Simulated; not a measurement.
# Polarity and tunnelling in Ir/BeO/Ru, part 3 of 6

Wanted: the change of resistance of Ir/BeO/Ru with the barrier's polarity. The lower electrode is Ir fcc(111), the upper one Ru hcp(0001); the barrier is BeO wurtzite(0001) (whole bilayers). In the first transport cell, after relaxation, the nearest pair of electrode and barrier is Ir–O at 2.18 Å, along the normal, at the lower face and Ru–Be at 2.65 Å, along the normal, at the upper one. All share a net of side 2.737 Å, which strains the lower electrode by +0.0 %, the upper one by +0.6 % and the barrier by +1.0 %, against typed lattice constants near PBE's. The first steps treat the bulk electrodes alone.

PBE DFT, plane waves, PAW files (the session's first sound run).

So far. Step 4 (Relaxing the interfaces, polarity O face on the lower …): The largest force component on a free atom ends at 0.023 eV/Å. The work functions of the outer faces are 5.53 and 5.04 eV.

## Step 5: Transmission over a wide range of energy, polarity O face on the lower electrode, gap between the electrodes 11.88 Å

This step: PBE DFT, plane waves, PAW files; ballistic transmission by layer matching between semi-infinite leads.

System of this step: Ir/BeO/Ru. The cell holds 27 atoms: 8 Ir, 4 O, 4 Be and 11 Ru. Cell: a = 2.737 Å, b = 2.737 Å, c = 62.845 Å, α = 90.0°, β = 90.0°, γ = 120.0°. Regions: left electrode, 8 atoms (8 Ir); barrier, 8 atoms (4 O and 4 Be); right electrode, 11 atoms (11 Ru). Vacuum lies along c.

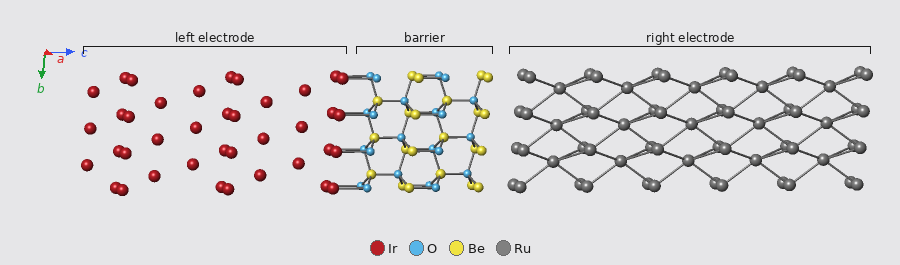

The cell of this step (iridium red, oxygen blue, beryllium yellow, ruthenium grey). Bonds to atoms that aren't drawn are left out. 1×3×1 cells are drawn. Some periodic images of atoms are drawn too.

The relaxed core is set between ideal electrode layers (this cell holds 8 atomic planes between the electrodes; where that differs from the relaxed slab, whole periods were copied in or cut out without a new relaxation), which the solver continues as semi-infinite leads. A wide energy window on a coarse mesh (18×18) shows where the Fermi level lies against the barrier's bands; the projected density of states shows how far the metals' states reach in.

The input, input.yaml:

```yaml
crystal:
  lattice:
    - [2.737, 0.0, 0.0]
    - [-1.3685, 2.3703115302, 0.0]
    - [0.0, 0.0, 62.8451666147]
  atoms:
    - { symbol: Ir, position: [0.66666667, 0.33333333, 0.1113848586] }
    - { symbol: Ir, position: [0.0, 0.0, 0.1469666809] }
    - { symbol: Ir, position: [0.33333333, 0.66666667, 0.1825485031] }
    - { symbol: Ir, position: [0.66666667, 0.33333333, 0.2181303254] }
    - { symbol: Ir, position: [0.0, 0.0, 0.2537121476] }
    - { symbol: Ir, position: [0.33333333, 0.66666667, 0.2892939698] }
    - { symbol: Ir, position: [0.66666667, 0.33333333, 0.3248757921] }
    - { symbol: Ir, position: [0.0, 0.0, 0.3595018735] }
    - { symbol: O, position: [0.0, 0.0, 0.3941346536] }
    - { symbol: Be, position: [0.33333333, 0.66666667, 0.4014425148] }
    - { symbol: O, position: [0.33333333, 0.66666667, 0.4284936304] }
    - { symbol: Be, position: [0.0, 0.0, 0.4365127196] }
    - { symbol: O, position: [0.0, 0.0, 0.4634118295] }
    - { symbol: Be, position: [0.33333333, 0.66666667, 0.4714174808] }
    - { symbol: O, position: [0.33333333, 0.66666667, 0.4983942982] }
    - { symbol: Be, position: [0.0, 0.0, 0.5063935079] }
    - { symbol: Ru, position: [0.0, 0.0, 0.5485437105] }
    - { symbol: Ru, position: [0.66666667, 0.33333333, 0.5819244675] }
    - { symbol: Ru, position: [0.0, 0.0, 0.6160012091] }
    - { symbol: Ru, position: [0.66666667, 0.33333333, 0.6500779506] }
    - { symbol: Ru, position: [0.0, 0.0, 0.6841546921] }
    - { symbol: Ru, position: [0.66666667, 0.33333333, 0.7182314337] }
    - { symbol: Ru, position: [0.0, 0.0, 0.7523081752] }
    - { symbol: Ru, position: [0.66666667, 0.33333333, 0.7863849167] }
    - { symbol: Ru, position: [0.0, 0.0, 0.8204616583] }
    - { symbol: Ru, position: [0.66666667, 0.33333333, 0.8545383998] }
    - { symbol: Ru, position: [0.0, 0.0, 0.8886151414] }
kpoints:
  mp_grid: { grid: [12, 12, 1] }
scf:
  occupations: { method: fermi_dirac, width: 0.1 }
  max_iter: 150
hamiltonian:
  xc: pbe
output:
  transmission:
    kmesh: [18, 18]
    e_range: [-2, 3]
    de: 0.1
    leads: [[3, 4], [21, 23]]
  dos: { projected: true, e_range: [-6, 5], de: 0.05 }
  write_potential: true
  write_density: true
  volumetric_format: npy
  elf: true
```

Started as:

```console
$ dft run input.yaml --threads 4 --pin off --max-ram 10240MiB --backend cpu --events-out ev --progress --plain --runs-dir out
```

Numbers of over 12 decimals in the logs are rounded to 6 here.

Log:

```text
[...]
Crystal: 27 atoms, lattice volume = 407.711 Å³
Basis set: ecut = 420 eV, 8005 PW (Γ)
Bands: 207, of which v1, the nominal top of the filled ones, is band 172 counted from 1 (171 counted from 0)
Symmetry: 6 space group operations
[...]
k-points: 19 of 144 (time reversal used)
[...]
SCF iter   1: F=—  HF=-162800.103180 eV  |F-HF|=—  |Δ(HF+E_count)|=         —  Δρ=5.83e-2  dr2=4.10e3  ethr=1.77e-3  ⟨swp⟩=6.9  Hψ=15875  notcnv=0  defer=52
[...]
SCF iter  11: F=-162796.566131 eV  HF=-162796.566131 eV  |F-HF|=7.56e-8  |Δ(HF+E_count)|=   7.54e-9  Δρ=2.08e-6  dr2=8.59e-8  ethr=2.91e-11  ⟨swp⟩=9.8  Hψ=13812  notcnv=0
SCF 1 converged in 11 iterations: F = -162796.566131 eV  dr2 = 8.59e-8
[...]
transmission: 222 of 2220 steps passed
transmission: 444 of 2220 steps passed
[...]
transmission: 2220 of 2220 steps passed
WARN: The output density's exchange-correlation potential varies sharply where the density is thin. Do not read a vacuum level from v_tot or v_xc, or from such a field of the output density. On a cell that repeats whose density bears no net charge and no dipole along the vacuum's axis use v_es (v_loc + v_h of the components); under efield.dipole_correction with no amplitude use v_es + v_field, which holds any externa [...]
SCF converged after 11 iterations
Free energy (F): -162796.566131 eV
[...]
Internal energy: -162795.962162 eV  (E = F + TS)
E sigma→0 (E₀):  -162796.264147 eV
Entropy (-TS):   -0.603969 eV (-22.369 meV/atom)
Fermi energy:    15.874831 eV
[...]
--- Band table (eV; the first three rows and the last of 19) ---
  k-point 0: bands = [... 168 lower, 14.6833, 14.6833, 14.7290, 14.7290, 14.8696, 14.8696, 14.9674, 14.9674, ... 31 higher]
  k-point 1: bands = [... 168 lower, 14.5195, 14.5679, 14.7358, 14.7620, 14.8039, 14.8384, 14.9081, 14.9206, ... 31 higher]
  k-point 2: bands = [... 168 lower, 14.4011, 14.4512, 14.5322, 14.6766, 14.7079, 14.7111, 14.8190, 14.8345, ... 31 higher]
  k-point 18: bands = [... 168 lower, 16.1199, 16.1460, 16.1792, 16.3922, 16.4076, 16.4115, 16.4688, 16.7480, ... 31 higher]
--- Transmission ---
  basis      : 55 plane waves across, 60 finite elements along
  points     : 37, standing for a mesh of 18 x 18
  energies   : 51 from -2.000000 to 3.000000 eV about the Fermi level, 0.100000 eV apart; the leads are filled to 0.000000 eV, and channels, transmission and decay are at 0.000000 eV
  crystal 0  : Ir1, at the sites [3, 4], period 2.2361 Å, over 15.65 Å; its Hamiltonian steps by up to 10.0 meV
    offset         : up to 0.0000 Å between an atom of the period and one for which it stands
    channels       : 1.524691e0 a spin
    conductance    : none, the energies end too early or step too widely for 300 K: set another output.transmission.e_range or a lower de, or, where they end at an eighth of basis.ecutwfc, a higher one
    slowest decay  : 0.0267 /Å at (0.3889, 0.2222)
  crystal 1  : Ru2, at the sites [21, 23], period 4.2831 Å, over 21.42 Å; its Hamiltonian steps by up to 10.7 meV
[...]
channels       : 1.450617e0 a spin
[...]
slowest decay  : 0.0989 /Å at (0.2222, 0.2222)
  junction   : crystal 0 to crystal 1, 14.13 to 42.62 Å
    transmission   : 9.298874e-5 a spin
[...]
```

Wall time 2.9 min (4 threads of Arm Neoverse V1, shared host); peak memory 2.9 GiB; 10 min of CPU time.

This step gave:

```
free energy                                         : -162796.5661 eV
Fermi energy                                        : 15.87 eV
level to which the leads are filled                 : 0 eV from the Fermi level
transmission at the Fermi level (a spin, zone mean) : 9.30e-5
channels of the lower lead                          : 1.525
channels of the upper lead                          : 1.451
potential step in the lower lead                    : 10 meV
potential step in the upper lead                    : 10.7 meV
```

One spin. The transmission, zone mean by energy, zero at the Fermi level:

```
energy (eV)  transmission, zone mean
      -2.00                   7.8e-4
      -1.60                   2.7e-4
      -1.20                   1.4e-4
      -0.80                   1.1e-4
      -0.50                   9.9e-5
      -0.40                   1.7e-4
      -0.10                   7.5e-5
       0.00                   9.3e-5
       0.10                   1.1e-4
       0.30                   5.9e-5
       0.70                   4.5e-5
       1.10                   6.1e-5
       1.30                   8.2e-5
       1.50                   5.5e-5
       1.80                   4.8e-5
       2.10                   8.2e-5
       2.20                   6.8e-5
       2.60                   6.6e-5
       3.00                   1.0e-4
```

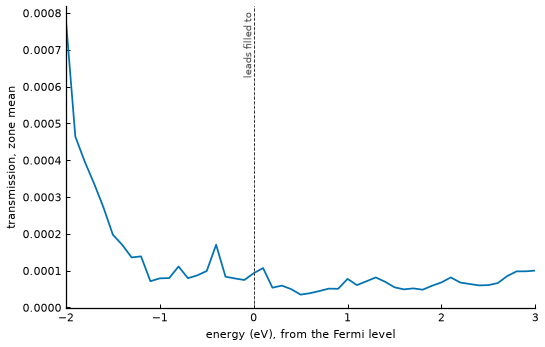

Transmission, zone mean against energy.

One spin. Table of open channels, zone mean by energy, zero at the Fermi level:

```
energy (eV)  lower lead  upper lead
     -2.000        1.62        1.66
     -1.500        1.64        1.85
     -1.000         1.5        1.47
     -0.500        1.65        1.54
      0.000        1.52        1.45
      0.500        1.99        1.36
      1.000        1.34        1.83
      1.500       0.676        1.78
      2.000       0.759       0.574
      2.500       0.778       0.630
      3.000       0.833       0.759
```

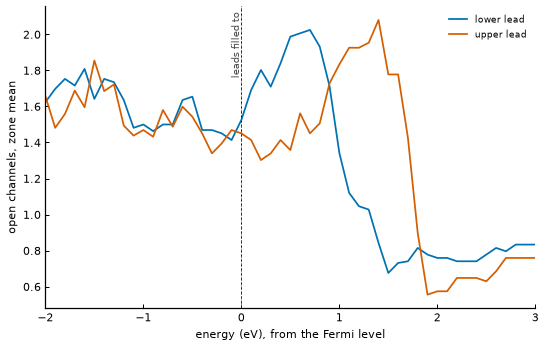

Open channels, zone mean against energy.

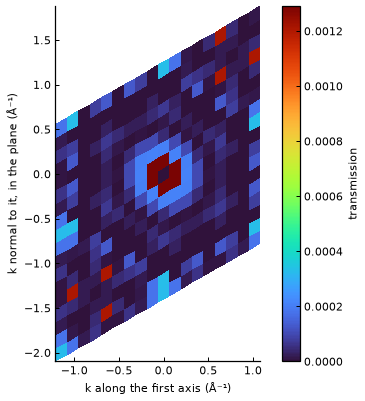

Transmission over k1 and k2. At 0.0000 eV from the Fermi level.

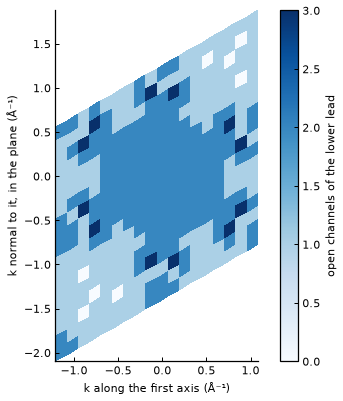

Open channels of the lower lead over k1 and k2. At 0.0000 eV from the Fermi level.

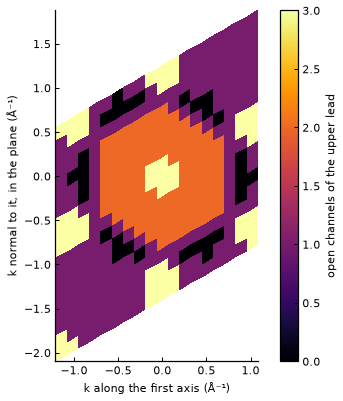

Open channels of the upper lead over k1 and k2. At 0.0000 eV from the Fermi level.

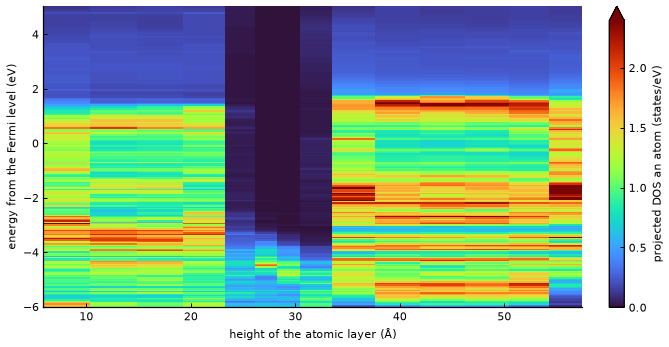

Projected DOS an atom over height of the atomic layer and energy from the Fermi level. Layers: Ir Ir Ir Ir Ir Ir Ir Ir O Be O Be O Be O Be Ru Ru Ru Ru Ru Ru Ru Ru Ru Ru Ru; projections on atoms miss part of the total, and the computed bands can run out at the top of the range; a column is the mean of 2 neighbouring layers, the last of those left over.

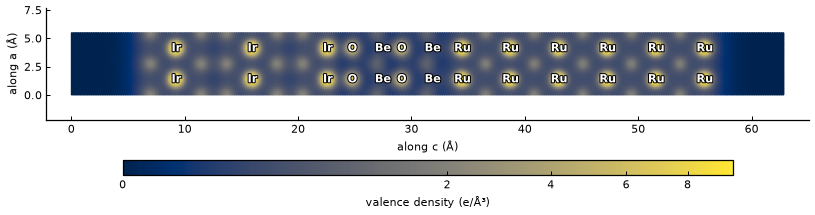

Valence density in the ca plane at fractional y = 0.000, with atoms of Ir and O and Be and Ru within 0.2 Å of it. It is the smooth field of the valence electrons, not physical close to the nuclei. The map starts off the cell's origin, so that atoms lie inside it. The colour scale is stretched toward low values.

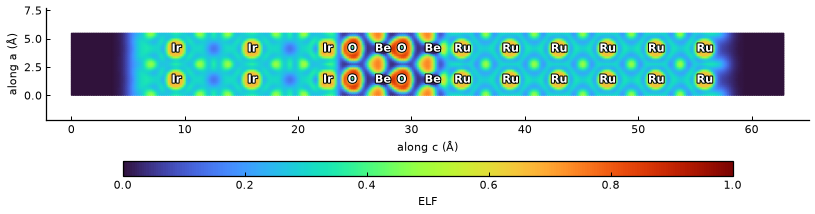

ELF in the ca plane at fractional y = 0.000, with atoms of Ir and O and Be and Ru within 0.2 Å of it. It is the smooth field of the valence electrons, not physical close to the nuclei. The map starts off the cell's origin, so that atoms lie inside it.

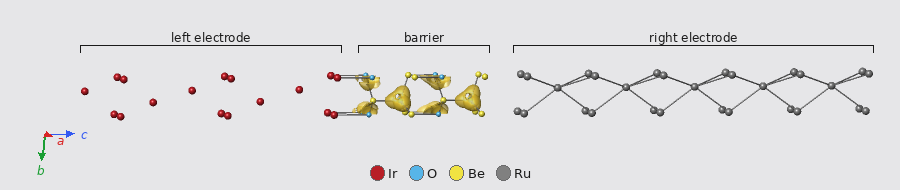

Surface of ELF = 0.8. Bonds to atoms that aren't drawn are left out.

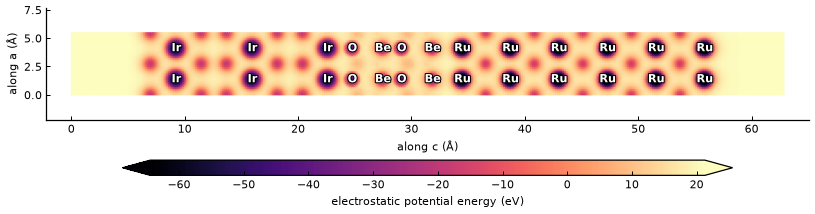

Electrostatic potential energy in the ca plane at fractional y = 0.000, with atoms of Ir and O and Be and Ru within 0.2 Å of it. With pseudopotentials it is smooth inside the atoms' cores, unlike the true potential. The map starts off the cell's origin, so that atoms lie inside it.

At the Fermi level the transmission is 9.3e-5, as a zone mean for one spin on this coarse mesh. At the Fermi level the layers of this cell's barrier hold from 1.6e-4 to 0.071 states an eV and atom. In the worse lead the potential repeats within 11 meV, which the program lets pass.

## Step 6: Conductance on a fine mesh, polarity O face on the lower electrode, gap between the electrodes 11.88 Å

The conductance needs T(E) within ten thermal energies of the Fermi level, on steps under 1.5 kT, and a finer mesh (30×30), since the current can rest on few wavevectors.

Edit input.yaml of step 5 so:

```diff
@@ -42,10 +42,5 @@
   transmission:
-    kmesh: [18, 18]
-    e_range: [-2, 3]
-    de: 0.1
+    kmesh: [30, 30]
+    e_range: [-0.26, 0.27]
+    de: 0.0375
     leads: [[3, 4], [21, 23]]
-  dos: { projected: true, e_range: [-6, 5], de: 0.05 }
-  write_potential: true
-  write_density: true
-  volumetric_format: npy
-  elf: true
```

Log:

```text
[...]
Crystal: 27 atoms, lattice volume = 407.711 Å³
Basis set: ecut = 420 eV, 8005 PW (Γ)
Bands: 207, of which v1, the nominal top of the filled ones, is band 172 counted from 1 (171 counted from 0)
Symmetry: 6 space group operations
[...]
k-points: 19 of 144 (time reversal used)
[...]
SCF iter   1: F=—  HF=-162800.103180 eV  |F-HF|=—  |Δ(HF+E_count)|=         —  Δρ=5.83e-2  dr2=4.10e3  ethr=1.77e-3  ⟨swp⟩=6.9  Hψ=15875  notcnv=0  defer=52
[...]
SCF iter  11: F=-162796.566131 eV  HF=-162796.566131 eV  |F-HF|=7.56e-8  |Δ(HF+E_count)|=   7.54e-9  Δρ=2.08e-6  dr2=8.59e-8  ethr=2.91e-11  ⟨swp⟩=9.8  Hψ=13812  notcnv=0
SCF 1 converged in 11 iterations: F = -162796.566131 eV  dr2 = 8.59e-8
[...]
transmission: 534 of 5278 steps passed
transmission: 1056 of 5278 steps passed
[...]
transmission: 5278 of 5278 steps passed
SCF converged after 11 iterations
Free energy (F): -162796.566131 eV
[...]
Internal energy: -162795.962162 eV  (E = F + TS)
E sigma→0 (E₀):  -162796.264147 eV
Entropy (-TS):   -0.603969 eV (-22.369 meV/atom)
Fermi energy:    15.874831 eV
[...]
--- Band table (eV; the first three rows and the last of 19) ---
  k-point 0: bands = [... 168 lower, 14.6833, 14.6833, 14.7290, 14.7290, 14.8696, 14.8696, 14.9674, 14.9674, ... 31 higher]
  k-point 1: bands = [... 168 lower, 14.5195, 14.5679, 14.7358, 14.7620, 14.8039, 14.8384, 14.9081, 14.9206, ... 31 higher]
  k-point 2: bands = [... 168 lower, 14.4011, 14.4512, 14.5322, 14.6766, 14.7079, 14.7111, 14.8190, 14.8345, ... 31 higher]
  k-point 18: bands = [... 168 lower, 16.1199, 16.1460, 16.1792, 16.3922, 16.4076, 16.4115, 16.4688, 16.7480, ... 31 higher]
--- Transmission ---
  basis      : 55 plane waves across, 58 finite elements along
  points     : 91, standing for a mesh of 30 x 30
  filling    : by the input's occupations and mesh, since the crystals that have channels conduct as metals do. If one of these is a semiconductor, that mesh has misplaced its level
[...]
filled         : 12.0 meV under the level at which it is neutral
    channels       : 1.575556e0 a spin
    conductance    : 1.8995e15 S/m² at 300 K; may be off by some 0.0 % by where its bands' edges are placed, 6.2 % from the k-mesh, 0.1 % from the distance to neutral
    slowest decay  : 0.0590 /Å at (0.3333, 0.3333)
[...]
filled         : 4.2 meV under the level at which it is neutral
    channels       : 1.388889e0 a spin
[...]
slowest decay  : 0.0794 /Å at (0.2333, 0.2333)
  junction   : crystal 0 to crystal 1, 14.13 to 42.62 Å
    transmission   : 6.390242e-5 a spin
    conductance    : 1.0214e11 S/m² at 300 K (9.6256e10 on every other point, 1.0462e11 on every other energy)
    error estimate : 2.4 % from the energy spacing and 16.5 % from band edges of the leads and from resonances (wavevectors taken as independent; lower de), 17.6 % from the k-mesh, 32.0 % from the steps of its leads' Hamiltonians or their offsets (lay more layers), 3.4 % from the distance to neutral
    resistance     : 9.7900e0 Ω µm² beyond half of each lead's own
```

Elapsed: 3.7 min, on 4 threads; peak memory 2.5 GiB.

Numbers from this step:

| Property | Result |
| --- | --- |
| transmission at the Fermi level (a spin, zone mean) | 6.39e-5 |
| channels of the lower lead | 1.576 |
| channels of the upper lead | 1.389 |
| ballistic conductance of the lower lead | 1.90e15 S/m² |
| ballistic conductance of the upper lead | 1.66e15 S/m² |
| junction conductance | 1.02e11 S/m² |
| error estimates by source, in the log's order | 2.4, 16.5, 17.6, 32, 3.4 % |
| resistance-area product beyond the leads | 9.79 Ω um² |

One spin. Transmission, zone mean against energy, zero at the Fermi level:

```
energy (eV)  transmission, zone mean
     -0.260                   7.2e-5
     -0.223                   9.4e-5
     -0.185                   1.8e-4
     -0.147                   1.1e-4
     -0.110                   9.1e-5
     -0.072                   8.3e-5
     -0.035                   9.7e-5
      0.003                   6.4e-5
      0.040                   9.3e-5
      0.077                   1.2e-4
      0.115                   1.8e-4
      0.152                   1.7e-4
      0.190                   7.9e-5
      0.228                   6.7e-5
      0.265                   5.9e-5
```

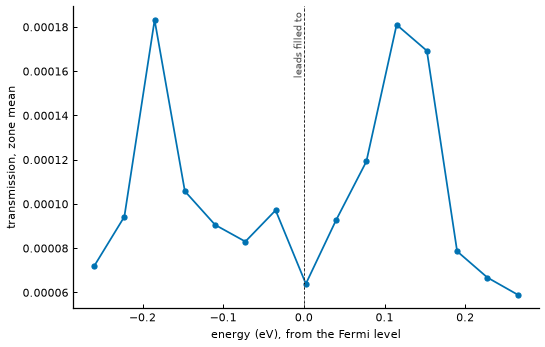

Transmission, zone mean against energy.

One spin. The open channels, zone mean by energy, zero at the Fermi level:

```
energy (eV)  lower lead  upper lead
     -0.260        1.50        1.52
     -0.223        1.52        1.44
     -0.185        1.55        1.40
     -0.147        1.56        1.38
     -0.110        1.57        1.38
     -0.072        1.60        1.39
     -0.035        1.60        1.40
      0.003        1.58        1.39
      0.040        1.58        1.38
      0.077        1.64        1.46
      0.115        1.66        1.44
      0.152        1.67        1.38
      0.190        1.67        1.31
      0.228        1.62        1.26
      0.265        1.63        1.27
```

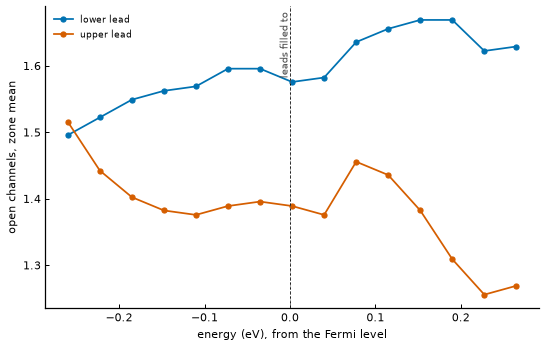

Open channels, zone mean, plotted against energy.

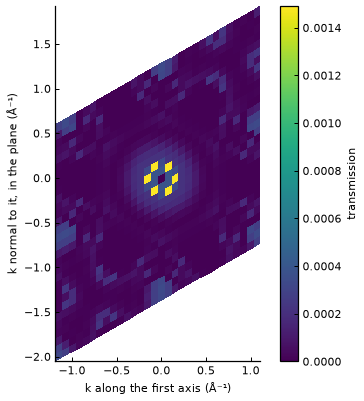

Transmission over k1 and k2. At 0.0025 eV from the Fermi level.

G = 1.0e11 S/m² (1/G = 9.79 Ω µm²). The largest error estimate is 32 %, from the leads' potential steps. In the worse lead the potential repeats within 11 meV, which the program lets pass, though it still puts 32 % of error on the junction's conductance through them. By hand, Landauer's formula with T at one energy: G = (e²/h) ΣT / A = 3.874e-5 S × 1.3e-4 / 6.488 Å² = 7.6e10 S/m², with T summed over both spins. The printed value averages T over the Fermi window and is 1.3 times this.

(Continued in part 4 of 6.)

[Logs are printed without paths, hosts, clocks, repeated set-up lines and the standing remarks that a program may print on its own settings, such as how far it seeks lower states.]

[Hosts, paths, dates, database ids (printed as entryN), source tags and the programs' standing remarks are cut or masked in the printed files.]
